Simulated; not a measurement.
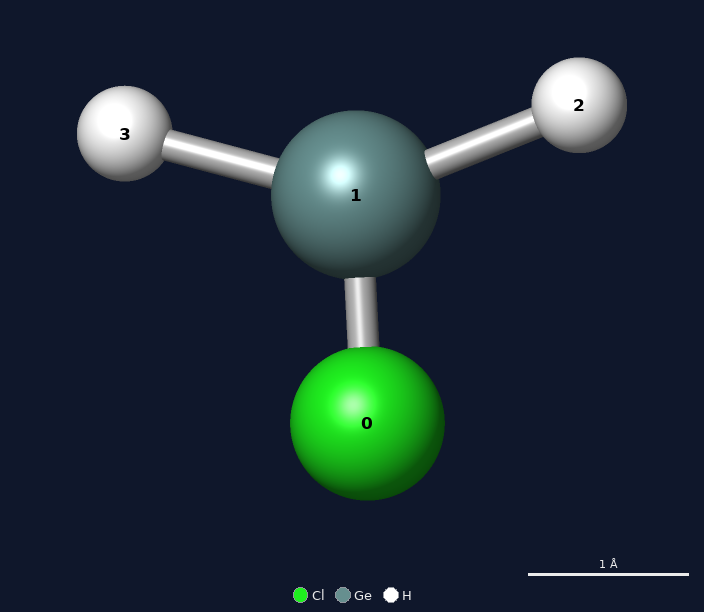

The picture shows the input geometry. Atoms are numbered from 0, in the order of the input.

Input:

```yaml
crystal:
  periodic: [false, false, false]
  atoms:
    - {symbol: Cl, position_ang: [-1.163134, 0.300606, -0.532599]}
    - {symbol: Ge, position_ang: [0.107001, -0.027670, 0.049064]}
    - {symbol: H, position_ang: [0.312335, -1.554776, -0.087622]}
    - {symbol: H, position_ang: [0.743799, 1.281840, 0.571156]}
basis:
  gaussian: {orbitals: def2-SVP}
total_charge: 1
hamiltonian: {xc: pbe, dispersion: d4}
relax: {f_tol: 0.03, max_steps: 250}
```

It was started with:

```sh
dft run in.yaml --threads 2 --pin off --events-out ev --progress --plain --max-ram 4352MiB
```

Output (its end):

```
662 factors; their error is unknown
mean field -69040.42234842 eV, -2537.1887240254 hartree, gradient 3.8e-5 eV, S^2 0.000000; 1 other end points of the search recorded, 0 dependent functions left out
the calculation of the forces begins
reference -69040.42237382 eV, -2537.1887249588 hartree; 25, 25 occupied and 35, 35 virtual orbitals, 662 factors
Total energy: -69040.47371249 eV, -2537.1906116200 hartree
Atom 0 at    -1.674568     0.432782    -0.766770 Å, force    -0.021447     0.005542    -0.009816 eV/Å
Atom 1 at     0.165037    -0.042652     0.075571 Å, force     0.007176    -0.001851     0.003269 eV/Å
Atom 2 at     0.551338    -1.532494     0.034994 Å, force     0.007942     0.003457     0.004505 eV/Å
Atom 3 at     0.958194     1.142364     0.656204 Å, force     0.006329    -0.007148     0.002042 eV/Å
Dipole moment:     0.527333    -0.136286     0.241462 e Å
```

Timing: the run behind this (4 atoms in its input) needed 2.9 s of wall time on 2 threads of Intel Xeon Platinum 8488C. The host was shared, so the time is rough. The program was a development build.
